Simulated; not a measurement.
# 1T-MnO2 bilayer, AA: dipole of the cell against applied field, fitted and tested on a withheld row

System: 1T-MnO2 bilayer, AA, 4 O and 2 Mn in the cell. Cell as run: a = 2.865, b = 2.865, c = 24.468 Å, angles 90.0, 90.0, 120.0°, 6 atoms. From the study “1T-MnO2 bilayer (AA) in a perpendicular field”.

Method: plane-wave DFT, PBE-D4, built-in PAW; response to a field along the normal, atoms held. Semilocal functionals give gaps that are too small, and excitons are not included.

Results; the value marked ? is withheld:

```
applied field (V/Å)  dipole of the cell (e·Å)
              -0.25                   -0.0608
              -0.03                   -0.0073
                  0                    0.0000
               0.03                    0.0073
               0.15                         ?
               0.25                    0.0608
```

**Question.** Fit the rows given and predict the dipole of the cell at applied field = 0.15 V/Å.

**Law.** In a weak field the induced dipole is proportional to the field, so the points should lie on a straight line whose intercept is the permanent dipole. In symbols, p = c0 + c1 F, with dipole of the cell in e·Å.

**Fit.** Least squares on 5 rows: the means are 0 for F and 1.3878e-18 for the value; the sums about the means are Sxx = 0.1268 and Sxy = 0.030838. So c1 = Sxy/Sxx = 0.243202 and c0 = 1.3878e-18 − c1 × 0 = 0.

```
applied field (V/Å)  computed       fit  computed − fit
              -0.25   -0.0608  -0.06080         0.00000
              -0.03   -0.0073  -0.00730         0.00000
                  0    0.0000   0.00000         0.00000
               0.03    0.0073   0.00730         0.00000
               0.25    0.0608   0.06080         0.00000
```

The slope, 0.243 e Å²/V, is the response of the cell; times 14.40 eV Å it is a polarisability volume α of 3.5 Å³. Over the cell's area of 7.109 Å², 4πα/A = 6.19 Å, which in a slab model is d (1 − 1/ε).

**Prediction.** At applied field = 0.15 V/Å the law predicts 0.03648 e·Å. The computed value is 0.0364 e·Å, 0.00008 below the prediction (0.2 % of it). The row lies between fitted rows, so this is an interpolation.

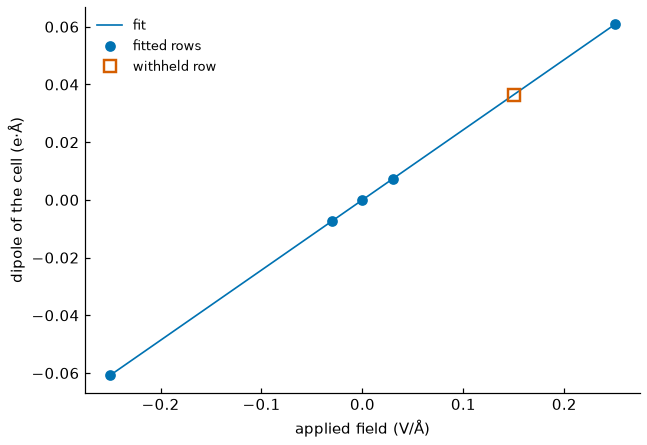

The rows, the fitted law and the withheld row.

Wall times in the study that this comes from, which may hold more runs than are used here (PBE-D4, spin-polarised, MnO2, 6 atoms, k-mesh 18×18×1, cutoff 420 eV), all on 4 threads of Arm Neoverse V2, shared host:

| run | runs | wall time |
| --- | --- | --- |
| SCF, bands and DOS | 2 | 48 to 51 s each |
| SCF and bands | 4 | 38 to 40 s each |

[Logs are printed without paths, hosts, clocks, repeated set-up lines and the standing remarks that a program may print on its own settings, such as how far it seeks lower states.]

[Hosts, paths, dates, database ids (printed as entryN), source tags and the programs' standing remarks are cut or masked in the printed files.]

[Maps of the electrostatic potential energy from the program leave out the sawtooth potential of an applied field or a dipole correction, so their vacuum need not be flat; planar profiles and work functions include it.]
